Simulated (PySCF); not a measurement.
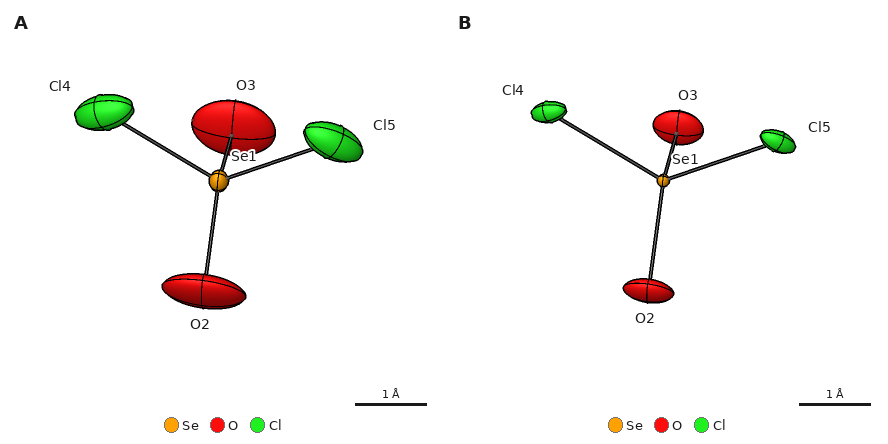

Displacement ellipsoids at the 50 % level, scaled by 3, from the internal vibrations of the free molecule (harmonic, no overall translation or rotation; no half-axis is drawn under 0.075 Å). Vibrations computed with RKS-based PBE0, Se def2-SVP, O def2-SVP, Cl def2-SVP; non-relativistic; density fitting (PySCF 2.14.0). One panel is for 298 K, the other for 900 K.

**Which panel is for 900 K?**

A.

**How much does the mean-square displacement of Cl4 grow, and why?**

U_eq goes from 0.0020 to 0.0056 Å², a factor of 2.8. Modes below kT (626 cm⁻¹ at 900 K) grow about in proportion to T, and the lowest lies at 157 cm⁻¹; the mean-square amplitude of a mode is its zero-point value times coth(ħω/2kT), which comes close to 1 only above about 3kT.

Cost: the PySCF run behind this (5 atoms in its input) needed 74 s (wall time) on 4 threads (processor not recorded).
